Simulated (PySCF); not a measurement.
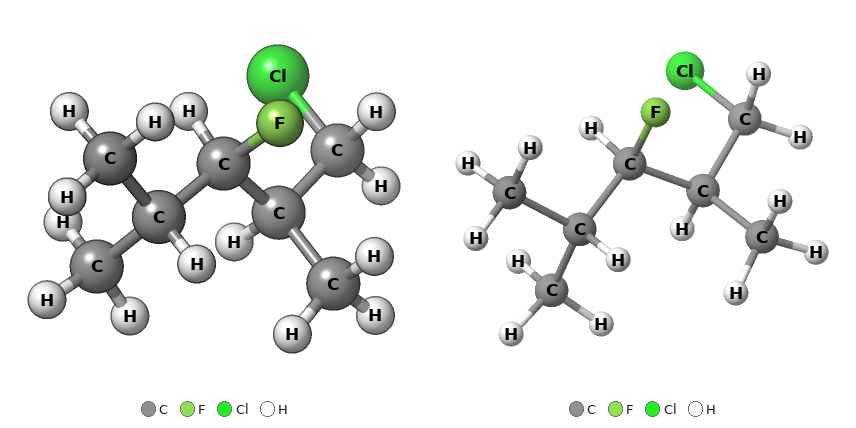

Two views of one molecule.

The computed structure is the end point of a PBE0-D3(BJ)/def2-SVP optimisation. No frequency run is at hand to confirm it as a minimum.

What does the picture show?

The molecule is C₇H₁₄ClF. SMILES: `CC(C)[C@@H](F)[C@H](C)CCl`. It has no ring. Among its groups: C–F bond, C–Cl bond. This geometry has C1 symmetry. Coordination: 7 C tetrahedral.

More results for the same structure follow; atom numbers are the same in all pictures, views and colours differ.

## Quadrupole coupling

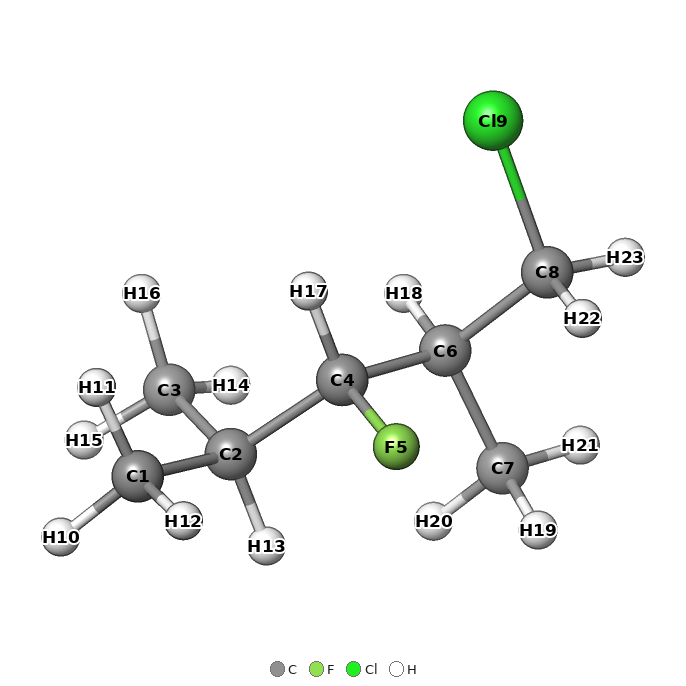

No frequency run is at hand to confirm it as a minimum. Electric field gradients from the ground-state density, PBE0/pcSseg-1 in chloroform (IEF-PCM) (PySCF 2.14.0), non-relativistic apart from any core potentials.

Give the largest field-gradient component, the quadrupole coupling constant and the asymmetry for 35Cl at Cl9 (Q = −81.7 mb).

```tsv
atom	V_zz (a.u.)	e²qQ/h (MHz)	η
Cl9	3.746	−71.9	0.03
```

## NMR shielding

The questions are on isotropic NMR shieldings of the H atoms. No frequency run is at hand to confirm it as a minimum. Properties computed with GIAO PBE0/pcSseg-1 NMR shielding, non-relativistic, IEF-PCM water (PySCF 2.14.0).

List the isotropic NMR shieldings of the H atoms.

| atom | σ (ppm) |
| --- | --- |
| H10 | 30.21 |
| H11 | 30.53 |
| H12 | 29.72 |
| H13 | 29.55 |
| H14 | 30.27 |
| H15 | 30.35 |
| H16 | 30.75 |
| H17 | 27.00 |
| H18 | 29.57 |
| H19 | 30.42 |
| H20 | 29.97 |
| H21 | 30.53 |
| H22 | 27.62 |
| H23 | 27.72 |

## Dipole moment

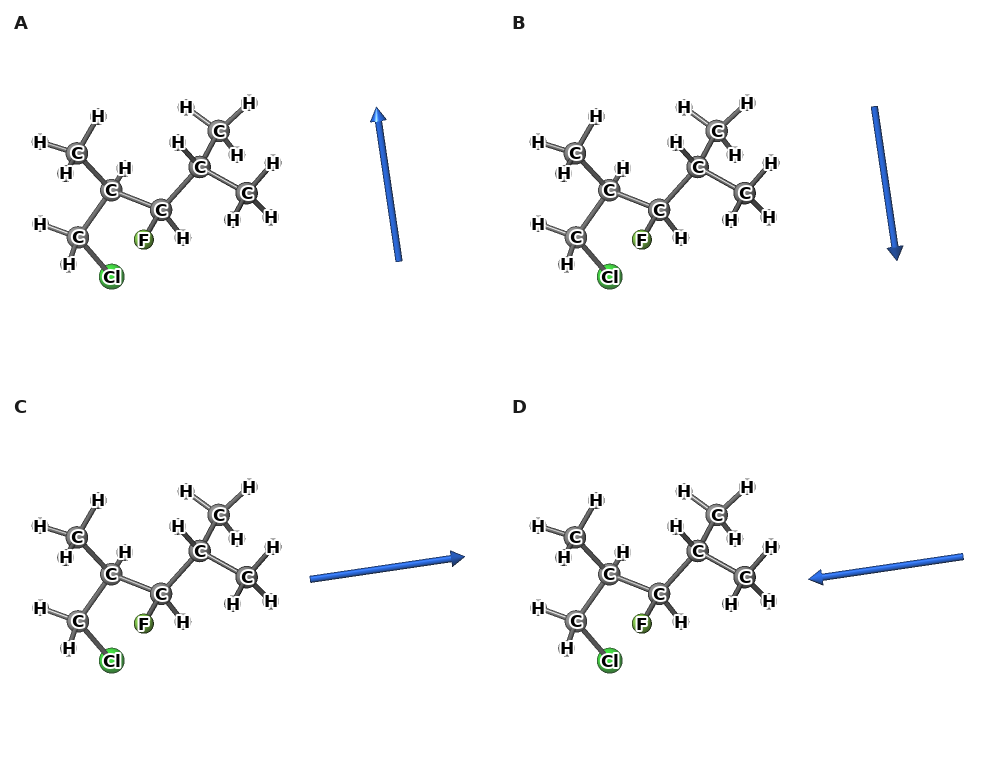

The same molecule four times, each with an arrow. No frequency run is at hand to confirm it as a minimum. Method: PBE0/pcSseg-1 in water (IEF-PCM) (PySCF 2.14.0).

Question: Which arrow points along the dipole moment, from the negative to the positive end?

Answer: A. The dipole moment is 3.19 D.

## Charges

The questions are on IAO charges. No frequency run is at hand to confirm it as a minimum. Level of theory: PBE0/pcSseg-1 in chloroform (IEF-PCM) (PySCF 2.14.0).

List the IAO charges.

| atom | value (e) |
| --- | --- |
| C1 | −0.41 |
| C2 | −0.11 |
| C3 | −0.41 |
| C4 | 0.18 |
| F5 | −0.35 |
| C6 | −0.12 |
| C7 | −0.42 |
| C8 | −0.23 |
| Cl9 | −0.14 |
| H10 | 0.14 |
| H11 | 0.13 |
| H12 | 0.14 |
| H13 | 0.13 |
| H14 | 0.14 |
| H15 | 0.14 |
| H16 | 0.14 |
| H17 | 0.13 |
| H18 | 0.15 |
| H19 | 0.14 |
| H20 | 0.14 |
| H21 | 0.14 |
| H22 | 0.17 |
| H23 | 0.17 |

Wall time of the runs with 23 atoms in the input: PBE0/pcSseg-1 NMR shielding (2 runs), 39 to 44 s each; PBE0-D3(BJ)/def2-SVP geometry optimisation, 92 s. They ran on one thread of AMD EPYC 7B13. Each time covers all that its run computed. The hosts were shared with other jobs.
